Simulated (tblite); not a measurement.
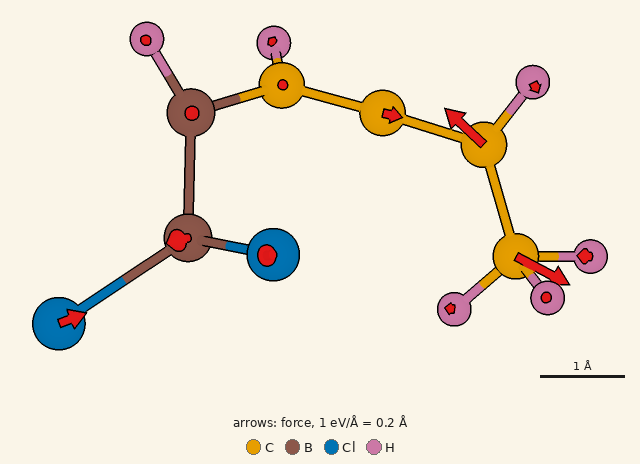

Starting geometry of C₄H₆B₂Cl₂ with the computed forces as red arrows. A ball-and-stick model, seen at a tilt.

All numbers below come from GFN2-xTB geometry optimisation, gas phase in tblite. 

### Is this structure relaxed? If not, where do the atoms go?

It isn't relaxed: the largest force vector, on a C atom, is 3.73 eV/Å. The final displacements have little in common with the starting forces (cosine between the two patterns 0.21). The energy falls by 23.4 kcal/mol in 121 geometry steps. The atom that moves furthest after the best rigid fit is a Cl atom (1.46 Å). By element the largest moves are Cl 1.46 Å, H 1.15 Å, B 0.55 Å, C 0.32 Å. Some distances before and after: B–Cl 1.867 → 1.733 Å, C–C 1.439 → 1.500 Å, C–H 1.138 → 1.089 Å, C–H 1.116 → 1.089 Å. Bond angles that change, for instance: C–C–H 128.3° → 115.8°, C–C–C 117.2° → 124.8°, B–C–H 128.2° → 120.6°. Among other motions, groups turn about B–C by about 60°. The run took 1.2 s on 1 thread of AMD EPYC 7R43 64-Core Processor (shared host).
